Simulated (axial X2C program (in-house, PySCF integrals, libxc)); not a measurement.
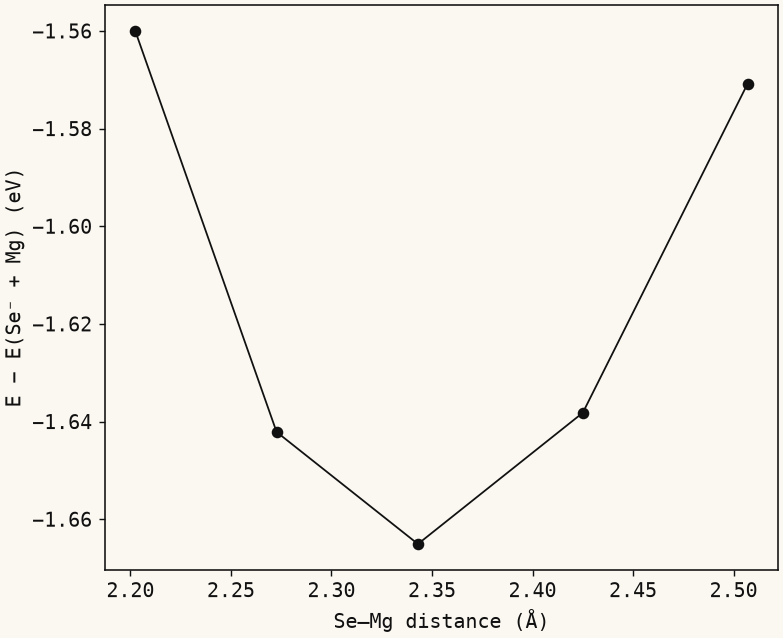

**Figure 1.** Energy at 5 bond lengths, for one set of occupations held fixed; the line joins the points. A polynomial of degree 3 through 5 points gives rₑ = 2.342 Å, ωₑ = 359.6 cm⁻¹ and Bₑ = 0.1667 cm⁻¹. The minimum lies 1.67 eV below Se⁻ + Mg, each computed as one determinant at the same level.

Run report: SeMg⁻, relativistic diatomic calculation

System: SeMg⁻, single determinant with Ω = 1/2.
Method: M06, two-component X2C with atomic mean-field Coulomb and Gaunt terms, Se dyall-acv3z, Mg dyall-av3z (cores contracted) (axial X2C program (in-house, PySCF integrals, libxc)).

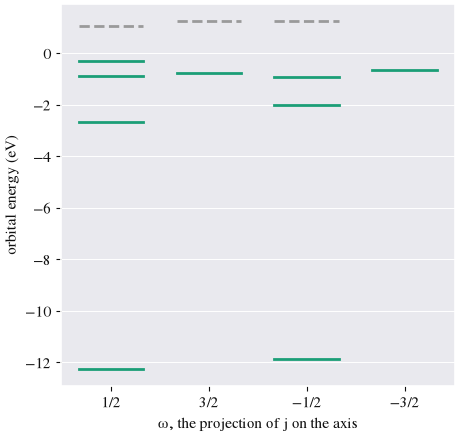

**Figure 2.** Orbital energies near the frontier at 2.34 Å, filled (solid) and empty (dashed). The highest filled spinor (1/2; 39 % Mg s, 34 % Mg p) lies at −0.30 eV, the lowest empty one (1/2; 76 % Mg p, 22 % Mg s) at 1.05 eV.

These pictures come from the run below.

### The input
```
{"zs": [34, 12], "q": -1, "bas": ["dyall-acv3z", "dyall-av3z"], "levels": ["PBE0", "HF", "M06"], "cc": true, "r0": 2.39, "thr": -2.0, "nmax": 90, "npts": 10, "nst": 2, "ntry": 6}
```

The line is the task of a batch: nuclear charges, charge, bases, the levels to run, a first guess of the distance and further settings. This report covers M06 with spin-orbit coupling. The log is that of the reference distance 2.343 Å.

Launched within a batch (the task file carries these settings):
```bash
python <driver script> task.json out
```

### Output
```
two-component X2C + atomic mean field  M06
basis functions 213  fitting functions 1003  grid points 5080
iter        total energy     max residual
   1      -2629.552392122     1.33e-01
   2      -2629.554532898     2.55e-02
   3      -2629.556427112     4.12e-02
   4      -2629.557164414     8.36e-03
   5      -2629.557484568     8.29e-03
   6      -2629.557557514     2.09e-03
   7      -2629.557573795     1.15e-03
   8      -2629.557583820     7.23e-04
   9      -2629.557586028     2.70e-04
  10      -2629.557586608     8.05e-05
  11      -2629.557586770     5.92e-05
  12      -2629.557586836     2.51e-05
  13      -2629.557586853     1.56e-05
  14      -2629.557586855     4.58e-06
converged
one-electron -3852.87917079  Coulomb 1237.39978853  exact exchange -27.82105959  xc functional -77.48964799  nuclear repulsion 92.14865645  atomic mean-field constant -0.91615346
```

### The points of the curve

```tsv
R (Å)	E (hartree)	dipole (D; origin at the first atom, positive when the second is positive)	highest filled (eV)	lowest empty (eV)
2.202	−2629.553725	−3.41	−0.16	1.06
2.273	−2629.556744	−3.31	−0.23	1.05
2.343	−2629.557587	−3.24	−0.30	1.05
2.425	−2629.556599	−3.19	−0.37	1.05
2.507	−2629.554122	−3.18	−0.44	1.05
```

### Summary

| quantity | value |
| --- | --- |
| outcome | converged |
| bond length rₑ | 2.342 Å |
| ωₑ | 359.6 cm⁻¹ |
| energy at the minimum | −2629.55759 hartree |
| depth below the fragments | 1.67 eV |
| hardware | 1 thread of Arm Neoverse V2, 24 GiB of memory available, shared host |
| wall time | 25 s |
| peak memory | 0.62 GiB |

### Notes

To bear in mind: 5 of the 10 points asked for were kept.
